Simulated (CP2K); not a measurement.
# Near-edge X-ray absorption of benzonitrile by TDDFT

Where do the core excitations of benzonitrile lie (C K edge), and which settings decide that?

Method: linear-response TDDFT with core-valence separation, all-electron GAPW, in CP2K 2026.2.

## (1) Set-up

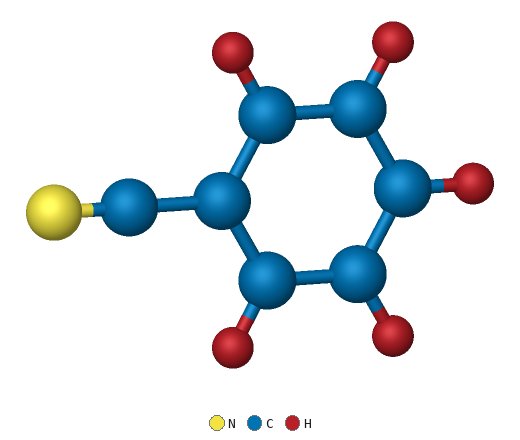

The starting structure, seen from a free direction (nitrogen yellow, carbon blue, hydrogen red).

Bond lengths: N1–C2 1.161 Å, C2–C3 1.434 Å, C3–C4 1.399 Å, C4–C5 1.396 Å, C5–C6 1.395 Å, C6–C7 1.395 Å, C3–C8 1.399 Å, C7–C8 1.396 Å, C4–H9 1.088 Å, C5–H10 1.088 Å, C6–H11 1.088 Å, C7–H12 1.087 Å, C8–H13 1.088 Å. Angles: N1–C2–C3 180.0°, C2–C3–C4 120.1°, C2–C3–C8 120.1°, C4–C3–C8 119.8°, C3–C4–C5 120.1°, C3–C4–H9 120.5°, C5–C4–H9 119.4°, C4–C5–C6 120.0°, C4–C5–H10 120.0°, C6–C5–H10 120.0°, C5–C6–C7 120.1°, C5–C6–H11 119.9°, C7–C6–H11 119.9°, C6–C7–C8 120.0°.

## (2) Relaxing the start structure

The start structure is a rough guess, built from the bonding pattern.

Input file run.inp:

```
&GLOBAL
  PROJECT mol
  RUN_TYPE GEO_OPT
  PRINT_LEVEL LOW
  PREFERRED_DIAG_LIBRARY SCALAPACK
&END GLOBAL
&MOTION
  &GEO_OPT
    OPTIMIZER BFGS
    MAX_ITER 60
    MAX_FORCE 6.0E-4
    MAX_DR 6.0E-3
    RMS_DR 3.0E-3
  &END GEO_OPT
&END MOTION
&FORCE_EVAL
  &DFT
    BASIS_SET_FILE_NAME BASIS_MOLOPT_UZH
    POTENTIAL_FILE_NAME POTENTIAL_UZH
    CHARGE 0
    &MGRID
      CUTOFF 320
      REL_CUTOFF 40
    &END MGRID
    &SCF
      EPS_SCF 1.0E-6
      MAX_SCF 60
    &END SCF
    &XC
      &XC_FUNCTIONAL PBE
      &END XC_FUNCTIONAL
    &END XC
  &END DFT
  &SUBSYS
    &CELL
      ABC 14 14 14
      PERIODIC XYZ
    &END CELL
    &TOPOLOGY
      &CENTER_COORDINATES
      &END CENTER_COORDINATES
    &END TOPOLOGY
    &COORD
      N     3.605600    0.636500    0.041100
      C     2.462600    0.434800    0.028100
      C     1.051000    0.185500    0.012000
      C     0.148700    1.251200    0.102900
      C    -1.225900    1.006800    0.087100
      C    -1.700900   -0.300300   -0.019400
      C    -0.804900   -1.365400   -0.110300
      C     0.570300   -1.124200   -0.094700
      H     0.508900    2.274800    0.186400
      H    -1.926800    1.835400    0.157800
      H    -2.771900   -0.489400   -0.031600
      H    -1.177900   -2.383500   -0.193200
      H     1.261000   -1.962300   -0.166200
    &END COORD
    &KIND N
      BASIS_SET TZV2P-MOLOPT-PBE-GTH-q5
      POTENTIAL GTH-PBE-q5
    &END KIND
    &KIND C
      BASIS_SET TZV2P-MOLOPT-PBE-GTH-q4
      POTENTIAL GTH-PBE-q4
    &END KIND
    &KIND H
      BASIS_SET TZV2P-MOLOPT-PBE-GTH-q1
      POTENTIAL GTH-PBE-q1
    &END KIND
  &END SUBSYS
&END FORCE_EVAL
```

Run with:

```console
OMP_NUM_THREADS=4 cp2k.psmp -i run.inp -o run.out
```

Numbers of over 12 decimals in the logs are rounded to 6 here.

The log of the run:

```text
 [... set-up and first SCF ...]
    16 DIIS/Diag.  0.17E-05    1.8     0.00000095       -52.7014120741 -4.11E-11
  *** SCF run converged in    16 steps ***
  Electronic density on regular grids:        -38.0000000000       -0.0000000000
  Core density on regular grids:               37.9999999972       -0.0000000028
  Total charge density on r-space grids:       -0.0000000028
  Total charge density g-space grids:          -0.0000000028
  Overlap energy of the core charge distribution:               9.3424e-06
[...]
Total charge density on r-space grids:       -0.0000000028
  Total charge density g-space grids:          -0.0000000028
  Overlap energy of the core charge distribution:               8.37203e-06
  Self energy of the core charge distribution:               -125.201044
  Core Hamiltonian energy:                                     38.677250
  Hartree energy:                                              50.185891
  Exchange-correlation energy:                                -16.363868
  Total energy:                                               -52.701763
 ENERGY| Total FORCE_EVAL ( QS ) energy [hartree]            -52.701763
```

Elapsed: 2.5 min, on 4 threads of Intel Xeon 6975P-C (Granite Rapids), shared host; peak memory 1.6 GiB.

The optimisation converged. Bond lengths (Å): N1–C2 1.167, C2–C3 1.430, C3–C4 1.407, C3–C8 1.408, C4–C5 1.394, C5–C6 1.399, C6–C7 1.399, C7–C8 1.394, C–H 1.089.

## (3) C K edge, PBEh(45%), aug-cc-pVDZ

One atom of each bonding pattern is excited: C2 (bonded to C and N), C3 (bonded to 3 C), C4 (bonded to 2 C and H), counted 2 times, C5 (bonded to 2 C and H), counted 2 times and C6 (bonded to 2 C and H).

Input file run.inp:

```
&GLOBAL
  PROJECT mol
  RUN_TYPE ENERGY
  PRINT_LEVEL LOW
  PREFERRED_DIAG_LIBRARY SCALAPACK
&END GLOBAL
&FORCE_EVAL
  &DFT
    BASIS_SET_FILE_NAME EMSL_BASIS_SETS
    POTENTIAL_FILE_NAME POTENTIAL
    AUTO_BASIS RI_XAS MEDIUM
    CHARGE 0
    &MGRID
      CUTOFF 300
      REL_CUTOFF 50
      NGRIDS 5
    &END MGRID
    &QS
      METHOD GAPW
    &END QS
    &POISSON
      PERIODIC NONE
      PSOLVER WAVELET
    &END POISSON
    &SCF
      SCF_GUESS ATOMIC
      EPS_SCF 1.0E-07
      MAX_SCF 60
    &END SCF
    &XC
      &XC_FUNCTIONAL
        &HYB_GGA_XC_PBEH
          _BETA 0.45
        &END HYB_GGA_XC_PBEH
      &END XC_FUNCTIONAL
      &HF
        FRACTION 0.45
        &MEMORY
          MAX_MEMORY 6000
        &END MEMORY
      &END HF
    &END XC
    &XAS_TDP
      &DONOR_STATES
        DEFINE_EXCITED BY_INDEX
        ATOM_LIST 2 3 4 5 6
        STATE_TYPES 1s 1s 1s 1s 1s
        N_SEARCH 8
        LOCALIZE
      &END DONOR_STATES
      TAMM_DANCOFF T
      N_EXCITED 30
      GRID C 150 200
      &KERNEL
        RI_REGION 3
        &XC_FUNCTIONAL
          &HYB_GGA_XC_PBEH
            _BETA 0.45
          &END HYB_GGA_XC_PBEH
        &END XC_FUNCTIONAL
        &EXACT_EXCHANGE
          FRACTION 0.45
        &END EXACT_EXCHANGE
      &END KERNEL
    &END XAS_TDP
    &LOCALIZE
    &END LOCALIZE
  &END DFT
  &SUBSYS
    &CELL
      ABC 15 15 15
      PERIODIC NONE
    &END CELL
    &TOPOLOGY
      &CENTER_COORDINATES
      &END CENTER_COORDINATES
    &END TOPOLOGY
    &COORD
      N     3.603092    0.644174    0.042659
      C     2.454902    0.436464    0.027369
      C     1.047274    0.185494    0.010665
      C     0.142412    1.259359    0.102663
      C    -1.228714    1.008386    0.087134
      C    -1.703936   -0.303076   -0.018788
      C    -0.804264   -1.370332   -0.109758
      C     0.569512   -1.134178   -0.095567
      H     0.523542    2.275864    0.185786
      H    -1.929054    1.839855    0.158213
      H    -2.777061   -0.492242   -0.031295
      H    -1.175160   -2.391344   -0.193135
      H     1.277454   -1.958424   -0.165947
    &END COORD
    &KIND N
      BASIS_SET aug-cc-pVDZ
      POTENTIAL ALL
    &END KIND
    &KIND C
      BASIS_SET aug-cc-pVDZ
      POTENTIAL ALL
    &END KIND
    &KIND H
      BASIS_SET aug-cc-pVDZ
      POTENTIAL ALL
    &END KIND
  &END SUBSYS
&END FORCE_EVAL
```

The log of the run:

```text
[banner, memory and clock lines left out]
 [... set-up lines ...]
 [... banner ...]
 TOTAL NUMBERS AND MAXIMUM NUMBERS
  Total number of            - Atomic kinds:                                   3
                             - Atoms:                                         13
                             - Shell sets:                                    89
                             - Shells:                                        97
                             - Primitive Cartesian functions:                171
                             - Cartesian basis functions:                    245
                             - Spherical basis functions:                    229
  Maximum angular momentum of the orbital basis functions:                     2
 SCF PARAMETERS         Density guess:                                    ATOMIC
                        max_scf:                                              60
                        max_scf_history:                                       0
                        max_diis:                                              4
                        eps_scf:                                        1.00E-07
                        eps_scf_history:                                0.00E+00
                        eps_diis:                                       1.00E-01
                        eps_eigval:                                     1.00E-05
                        level_shift [a.u.]:                             0.000000
                        Mixing method:                           DIRECT_P_MIXING
                        No outer SCF
 Extrapolation method: initial_guess
 Number of electrons:                                                         54
 Number of occupied orbitals:                                                 27
 Number of molecular orbitals:                                                27
 Number of orbital functions:                                                229
 Number of independent orbital functions:                                    229
 SCF WAVEFUNCTION OPTIMIZATION
  Step     Update method      Time    Convergence         Total energy    Change
     1 P_Mix/Diag. 0.40E+00   16.4     4.58510765      -326.5440803797 -3.27E+02
     2 P_Mix/Diag. 0.40E+00    4.4     2.48868940      -325.3050588366  1.24E+00
     3 P_Mix/Diag. 0.40E+00    4.5     1.40594085      -324.7411143242  5.64E-01
     4 P_Mix/Diag. 0.40E+00    4.5     0.81117257      -324.4704525170  2.71E-01
     5 P_Mix/Diag. 0.40E+00    4.3     0.47022598      -324.3331858863  1.37E-01
     6 P_Mix/Diag. 0.40E+00    4.5     0.27310765      -324.2601472850  7.30E-02
     7 P_Mix/Diag. 0.40E+00    4.4     0.15821594      -324.2197906614  4.04E-02
     8 P_Mix/Diag. 0.40E+00    4.5     0.09124764      -324.1968713952  2.29E-02
     9 DIIS/Diag.  0.20E-02    4.1     0.07692288      -324.1836060730  1.33E-02
    10 DIIS/Diag.  0.25E-03    4.3     0.00070179      -324.1644531400  1.92E-02
    11 DIIS/Diag.  0.16E-03    4.4     0.00140670      -324.1644531895 -4.96E-08
    12 DIIS/Diag.  0.31E-03    4.3     0.00026804      -324.1644531994 -9.86E-09
    13 DIIS/Diag.  0.66E-04    4.4     0.00003123      -324.1644532375 -3.81E-08
    14 DIIS/Diag.  0.83E-05    4.3     0.00001326      -324.1644532389 -1.44E-09
    15 DIIS/Diag.  0.16E-05    4.3     0.00000201      -324.1644532390 -3.48E-11
    16 DIIS/Diag.  0.93E-06    4.3     0.00000128      -324.1644532390 -2.16E-12
    17 DIIS/Diag.  0.71E-06    4.8     0.00000071      -324.1644532390 -1.19E-12
    18 DIIS/Diag.  0.19E-06    4.1     0.00000026      -324.1644532390 -2.27E-13
    19 DIIS/Diag.  0.43E-06    4.6     0.00000038      -324.1644532390  5.68E-14
    20 DIIS/Diag.  0.78E-07    4.7     0.00000003      -324.1644532390  2.84E-13
  *** SCF run converged in    20 steps ***
  Electronic density on regular grids:        -39.1047650274       14.8952349726
  Core density on regular grids:               54.0000000000       -0.0000000000
  Hard and soft densities (Lebedev):         -313.4808729779     -298.5856375187
  Total Rho_soft + Rho1_hard - Rho1_soft      -54.0000004866
  Total charge density (r-space):              -0.0000004866
  Total Rho_soft + Rho0_soft (g-space):        -0.0000005586
  Overlap energy of the core charge distribution:               3.33767e-05
  Self energy of the core charge distribution:               -258.641173
  Core Hamiltonian energy:                                    -56.714240
  Hartree energy:                                             102.925982
  Exchange-correlation energy:                                -10.083204
  Hartree-Fock Exchange energy:                               -20.058909
  GAPW| Exc from hard and soft atomic rho1:                   -16.144763
  GAPW| local Eh = 1 center integrals:                        -65.448179
  Total energy:                                              -324.164453
  !===========================================================================!
  !                              XAS TDP                                      !
  !    Starting TDDFPT driven X-rays absorption spectroscopy calculations     !
  !===========================================================================!
  # Create and initialize the XAS_TDP environment
 LOCALIZE| The spread relative to a set of orbitals is computed
[...]
[... set-up lines ...]
  XAS_TDP| Exact Exchange Kernel: Yes
  EXACT_EXCHANGE| Scale: 0.450
  EXACT_EXCHANGE| Potential : Coulomb
  EXACT_EXCHANGE| EPS_SCREENING: 1.0E-08
  XAS_TDP| Overlap matrix occupation:  1.00
  # Localizing core orbitals for better identification
    Spread Functional     sum_in -w_i ln(|z_in|^2)    sum_in w_i(1-|z_in|^2)
                          sum_in w_i(1-|z_in|^2)/n
    Initial Spread (Berry) :                12.8104348776       11.6519548648
                                             1.4564943581
    Localization by iterative Jacobi rotation
    Localization  for spin   1 converged in      4 iterations
    Spread Functional     sum_in -w_i ln(|z_in|^2)    sum_in w_i(1-|z_in|^2)
                          sum_in w_i(1-|z_in|^2)/n
    Total Spread (Berry) :                   0.7601047525        0.7595081969
                                             0.0949385246
  # Diagonalize localized MOs wrt the KS matrix in the subspace of each excited
    atom for better donor state identification.
  # Assign the relevant subset of the    8  lowest energy MOs to excited atoms
                    Associated    Associated        Distance to   MO spread (Ang^2)
  Spin  MO index    atom index     atom kind    MO center (Ang)   -w_i ln(|z_ij|^2)
     1         2             3             C          7.063E-05           2.757E-02
     1         3             2             C          2.181E-05           2.759E-02
     1         5             4             C          1.675E-05           2.757E-02
     1         6             6             C          2.672E-06           2.757E-02
     1         8             5             C          6.177E-06           2.757E-02
  # Integrating the xc kernel on the atomic grids ...
      Excited atom, natoms in RI_REGION:
                 2                    7
                 3                   10
                 4                    9
                 5                    9
                 6                    9
  # Computing the RI 3-center Coulomb integrals ...
  # Computing the RI 3-center Exchange integrals for batch    1(/   3) of 2 atoms of kind: C
  # Start of calculations for donor state of type 1s for atom   4 of kind C
    The following localized MO(s) have been associated with the donor state(s)
    based on the overlap with the components of a minimal STO basis:
                                             Spin   MO index     overlap(sum)
                                                1          5          0.97207
    The next best overlap for spin 1 is 0.00000 for MO with index    1
    Mulliken population analysis retricted to the associated MO(s) yields:
                                                  Spin  MO index     charge
                                                     1         5      0.970
    Calculations done:
    First singlet XAS excitation energy (eV):                281.202235
  # Start of calculations for donor state of type 1s for atom   5 of kind C
    The following localized MO(s) have been associated with the donor state(s)
    based on the overlap with the components of a minimal STO basis:
                                             Spin   MO index     overlap(sum)
                                                1          8          0.97685
    The next best overlap for spin 1 is 0.00000 for MO with index    1
    Mulliken population analysis retricted to the associated MO(s) yields:
                                                  Spin  MO index     charge
                                                     1         8      0.975
    Calculations done:
    First singlet XAS excitation energy (eV):                281.407409
  # Computing the RI 3-center Exchange integrals for batch    2(/   3) of 1 atoms of kind: C
  # Start of calculations for donor state of type 1s for atom   6 of kind C
    The following localized MO(s) have been associated with the donor state(s)
    based on the overlap with the components of a minimal STO basis:
                                             Spin   MO index     overlap(sum)
                                                1          6          0.97747
    The next best overlap for spin 1 is 0.00000 for MO with index    1
    Mulliken population analysis retricted to the associated MO(s) yields:
                                                  Spin  MO index     charge
                                                     1         6      0.976
    Calculations done:
    First singlet XAS excitation energy (eV):                281.104509
  # Computing the RI 3-center Exchange integrals for batch    3(/   3) of 2 atoms of kind: C
  # Start of calculations for donor state of type 1s for atom   2 of kind C
    The following localized MO(s) have been associated with the donor state(s)
    based on the overlap with the components of a minimal STO basis:
                                             Spin   MO index     overlap(sum)
                                                1          3          0.99415
    The next best overlap for spin 1 is 0.00000 for MO with index    1
    Mulliken population analysis retricted to the associated MO(s) yields:
                                                  Spin  MO index     charge
                                                     1         3      0.994
    Calculations done:
    First singlet XAS excitation energy (eV):                282.015085
  # Start of calculations for donor state of type 1s for atom   3 of kind C
    The following localized MO(s) have been associated with the donor state(s)
    based on the overlap with the components of a minimal STO basis:
                                             Spin   MO index     overlap(sum)
                                                1          2          0.97980
    The next best overlap for spin 1 is 0.00000 for MO with index    1
    Mulliken population analysis retricted to the associated MO(s) yields:
                                                  Spin  MO index     charge
                                                     1         2      0.978
    Calculations done:
    First singlet XAS excitation energy (eV):                281.931349
  !===========================================================================!
  !     End of TDDFPT driven X-rays absorption spectroscopy calculations      !
  !===========================================================================!
 ENERGY| Total FORCE_EVAL ( QS ) energy [hartree]           -324.164453
```

It took 2.1 min on 4 threads; peak memory 3.4 GiB; 5.9 min of CPU time.

229 basis functions. The leading line of an atom is its first one with 35 % of the strongest within 2.5 eV of its lowest line over the strength cut. The first lines with a strength over 0.0015, states within 0.01 eV together:

```
                             atom  energy (eV)  states  strength, one atom
           C2 (bonded to C and N)       282.01       1              0.0349
                                        282.48       1              0.0569
                                        285.50       1              0.0275
                                        286.98       1              0.0020
                                        287.07       1              0.0018
                                        287.90       1              0.0018
                                        288.84       1              0.0017
               C3 (bonded to 3 C)       281.93       1              0.0417
                                        285.82       1              0.0058
                                        286.63       1              0.0125
                                        286.69       1              0.0049
                                        287.02       1              0.0035
                                        287.37       1              0.0016
                                        288.28       1              0.0050
C4 (bonded to 2 C and H), 2 alike       281.20       1              0.0528
                                        284.89       1              0.0119
                                        285.89       1              0.0041
                                        285.96       1              0.0027
                                        286.44       1              0.0025
                                        286.45       1              0.0032
                                        286.72       1              0.0020
C5 (bonded to 2 C and H), 2 alike       281.41       1              0.0519
                                        284.55       1              0.0116
                                        285.69       1              0.0021
                                        286.26       1              0.0045
                                        286.28       1              0.0018
                                        286.79       1              0.0055
                                        286.88       1              0.0017
         C6 (bonded to 2 C and H)       281.11       1              0.0515
                                        284.60       1              0.0117
                                        285.86       1              0.0036
                                        286.30       1              0.0066
                                        286.78       1              0.0049
                                        287.46       1              0.0057
                                        287.55       1              0.0015
```

On this uncorrected scale the thresholds (GW2X ionisation energy less its shift, from the run below) lie at C2 287.3, C3 287.6, C4 287.0, C5 286.8 and C6 286.9 eV; lines above them are discretised continuum.

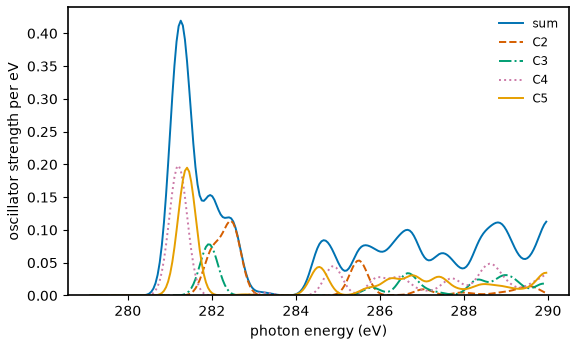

The C K spectrum of all atoms, Gaussian full width 0.5 eV.

(Continued in part 2 of 2.)

[Banner, clock and machine lines of the logs are left out without a mark of their own.]

[Logs are printed without paths, hosts, clocks, repeated set-up lines and the standing remarks that a program may print on its own settings, such as how far it seeks lower states.]

[Hosts, paths, dates, database ids (printed as entryN), source tags and the programs' standing remarks are cut or masked in the printed files.]
